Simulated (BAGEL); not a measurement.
**UHF/def2-SVP (density fitting with qzvpp-jkfit) run of CH4GaS (SMILES [CH3][Ga][SH])**

Aim: the energy change on altering one bond length of CH4GaS at UHF/def2-SVP (density fitting with qzvpp-jkfit), from 2 runs. 

The calculation is run with BAGEL 1.2.2.

3 further runs of the same task are left out: 2 that didn't finish, 1 set aside as unsound or not needed.

**1. Starting point**

CH4GaS has 7 atoms, charge 0, and is taken as a doublet. As SMILES, `[CH3][Ga][SH]`. The shape is that of a PBE0-D4/def2-TZVP optimisation. This is one conformer, not always the lowest.

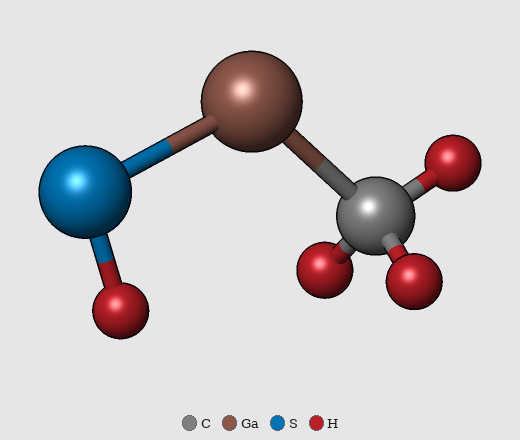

The structure, seen from a chosen angle (carbon grey, gallium brown, sulfur blue, hydrogen red).

**2. The energy at UHF/def2-SVP (density fitting with qzvpp-jkfit)**

calc.json reads:

```json
{ "bagel" : [

{
  "title" : "molecule",
  "basis" : "svp",
  "df_basis" : "qzvpp-jkfit",
  "angstrom" : "true",
  "geometry" : [
    { "atom" : "C", "xyz" : [   -0.760700,    0.655100,   -0.343900 ] },
    { "atom" : "Ga", "xyz" : [    0.076900,   -0.018700,    1.337900 ] },
    { "atom" : "S", "xyz" : [    1.747300,   -1.497800,    1.144600 ] },
    { "atom" : "H", "xyz" : [   -1.160100,   -0.200800,   -0.893900 ] },
    { "atom" : "H", "xyz" : [    0.016300,    1.134100,   -0.945000 ] },
    { "atom" : "H", "xyz" : [   -1.560200,    1.367200,   -0.145000 ] },
    { "atom" : "H", "xyz" : [    1.701900,   -1.507300,   -0.200600 ] }
  ]
},
{ "title" : "uhf", "nopen" : 1 },
{ "title" : "print", "file" : "orbitals.molden", "orbitals" : "true" }

]}
```

Command:

```console
$ BAGEL_NUM_THREADS=1 BAGEL calc.json > calc.out
```

Output:

```text
* using 1 threads per process

  ===============================================================
  ===============================================================

  *** Geometry ***

  { "atom" : "C", "xyz" : [     -1.437515,      1.237960,     -0.649877 ] },
  { "atom" : "Ga", "xyz" : [      0.145320,     -0.035338,      2.528265 ] },
  { "atom" : "S", "xyz" : [      3.301918,     -2.830432,      2.162981 ] },
  { "atom" : "H", "xyz" : [     -2.192271,     -0.379457,     -1.689226 ] },
  { "atom" : "H", "xyz" : [      0.030803,      2.143138,     -1.785791 ] },
  { "atom" : "H", "xyz" : [     -2.948351,      2.583634,     -0.274010 ] },
  { "atom" : "H", "xyz" : [      3.216125,     -2.848384,     -0.379079 ] },

  Number of auxiliary basis functions:      541

  Since a DF basis is specified, we compute 2- and 3-index integrals:
    o Being stored without compression. Storage requirement is 0.031 GB

  Number of basis functions:       84
  Number of electrons      :       57

    * METHOD: MOLECULE                             0.28

  *** Open-shell HF ***

  === Nuclear Repulsion ===
   229.4077600551

      * DIIS with orbital gradients will be used.

  === UHF iteration (svp) ===
      0      -2360.46058288          0.02592764           0.18
      1      -2360.56287824          0.01322219           0.17
      2      -2360.58290754          0.00634787           0.23
      3      -2360.58834602          0.00117891           0.17
      4      -2360.58914878          0.00053470           0.16
      5      -2360.58929393          0.00013986           0.16
      6      -2360.58933666          0.00005747           0.16
      7      -2360.58934589          0.00002598           0.16
      8      -2360.58934947          0.00000963           0.19
      9      -2360.58935047          0.00000418           0.17
     10      -2360.58935063          0.00000197           0.16
     11      -2360.58935065          0.00000087           0.15
     12      -2360.58935066          0.00000039           0.15
     13      -2360.58935066          0.00000019           0.16
     14      -2360.58935066          0.00000010           0.16
     15      -2360.58935066          0.00000004           0.16
     16      -2360.58935066          0.00000002           0.16
     17      -2360.58935066          0.00000001           0.17
     18      -2360.58935066          0.00000001           0.16
    * SCF iteration converged.

    * S^2 (UHF) is 0.7565

    * Permanent dipole moment:
           (    0.542669,    -0.461899,     0.441060) a.u.

    * METHOD: UHF                                  3.44

    * METHOD: PRINT                                0.03

  ===============================================================
```

It took 4.2 s on 1 thread of AMD EPYC 7B13 (Zen 3), shared host; peak memory 0.14 GiB.

**3. The distorted shape at the same level**

hf.json reads:

```json
{ "bagel" : [

{
  "title" : "molecule",
  "basis" : "svp",
  "df_basis" : "qzvpp-jkfit",
  "angstrom" : true,
  "geometry" : [
    { "atom" : "C", "xyz" : [   -1.011246,    0.876952,   -0.314907 ] },
    { "atom" : "Ga", "xyz" : [   -0.173646,    0.203152,    1.366893 ] },
    { "atom" : "S", "xyz" : [    1.747300,   -1.497800,    1.144600 ] },
    { "atom" : "H", "xyz" : [   -1.410646,    0.021052,   -0.864907 ] },
    { "atom" : "H", "xyz" : [   -0.234246,    1.355952,   -0.916007 ] },
    { "atom" : "H", "xyz" : [   -1.810746,    1.589052,   -0.116007 ] },
    { "atom" : "H", "xyz" : [    1.701900,   -1.507300,   -0.200600 ] }
  ]
},
{
  "title" : "uhf",
  "nopen" : 1
},
{
  "title" : "print",
  "file" : "orbitals.molden",
  "orbitals" : true
}

]}
```

Command:

```console
$ BAGEL_NUM_THREADS=1 BAGEL hf.json > hf.out
```

Output:

```text
* using 1 threads per process

  ===============================================================
  ===============================================================

  *** Geometry ***

  { "atom" : "C", "xyz" : [     -1.910978,      1.657199,     -0.595088 ] },
  { "atom" : "Ga", "xyz" : [     -0.328143,      0.383902,      2.583053 ] },
  { "atom" : "S", "xyz" : [      3.301918,     -2.830432,      2.162981 ] },
  { "atom" : "H", "xyz" : [     -2.665735,      0.039783,     -1.634437 ] },
  { "atom" : "H", "xyz" : [     -0.442661,      2.562378,     -1.731002 ] },
  { "atom" : "H", "xyz" : [     -3.421814,      3.002873,     -0.219221 ] },
  { "atom" : "H", "xyz" : [      3.216125,     -2.848384,     -0.379079 ] },

  Number of auxiliary basis functions:      541

  Since a DF basis is specified, we compute 2- and 3-index integrals:
    o Being stored without compression. Storage requirement is 0.031 GB

  Number of basis functions:       84
  Number of electrons      :       57

    * METHOD: MOLECULE                             0.28

  *** Open-shell HF ***

  === Nuclear Repulsion ===
   211.9226231937

      * DIIS with orbital gradients will be used.

  === UHF iteration (svp) ===
      0      -2360.44159916          0.02552457           0.20
      1      -2360.54710411          0.01275794           0.18
      2      -2360.56753702          0.00617968           0.18
      3      -2360.57301443          0.00118433           0.19
      4      -2360.57395806          0.00057396           0.18
      5      -2360.57417141          0.00017383           0.18
      6      -2360.57423369          0.00006998           0.18
      7      -2360.57424619          0.00003483           0.18
      8      -2360.57425128          0.00001313           0.26
      9      -2360.57425352          0.00000554           0.17
     10      -2360.57425403          0.00000300           0.16
     11      -2360.57425413          0.00000242           0.16
     12      -2360.57425419          0.00000179           0.16
     13      -2360.57425423          0.00000116           0.16
     14      -2360.57425425          0.00000047           0.16
     15      -2360.57425425          0.00000024           0.16
     16      -2360.57425425          0.00000013           0.17
     17      -2360.57425425          0.00000007           0.16
     18      -2360.57425425          0.00000004           0.17
     19      -2360.57425425          0.00000003           0.16
     20      -2360.57425425          0.00000002           0.16
     21      -2360.57425425          0.00000002           0.16
     22      -2360.57425425          0.00000001           0.16
    * SCF iteration converged.

    * S^2 (UHF) is 0.7626

    * Permanent dipole moment:
           (    1.043818,    -0.904735,     0.404360) a.u.

    * METHOD: UHF                                  4.26

    * METHOD: PRINT                                0.10

  ===============================================================
```

Wall time 5.1 s (1 thread of AMD EPYC 7B13 (Zen 3), shared host); peak memory 0.14 GiB.

**4. Summary of results**

Level: UHF/def2-SVP (density fitting with qzvpp-jkfit).

```
                                                          quantity           value
                                         first shape: total energy  -2360.58935 Eh
                                        first shape: dipole moment          2.13 D
                                                 first shape: ⟨S²⟩           0.756
                                     distorted shape: total energy  -2360.57425 Eh
                                    distorted shape: dipole moment          3.66 D
                                             distorted shape: ⟨S²⟩           0.763
energy change with the Ga2–S3 bond stretched from 2.239 to 2.575 Å        0.411 eV
```

With the Ga2–S3 bond stretched from 2.239 to 2.575 Å the energy rises by 0.41 eV (9.5 kcal/mol). The first shape isn't relaxed at this level, so the change isn't measured from a minimum.
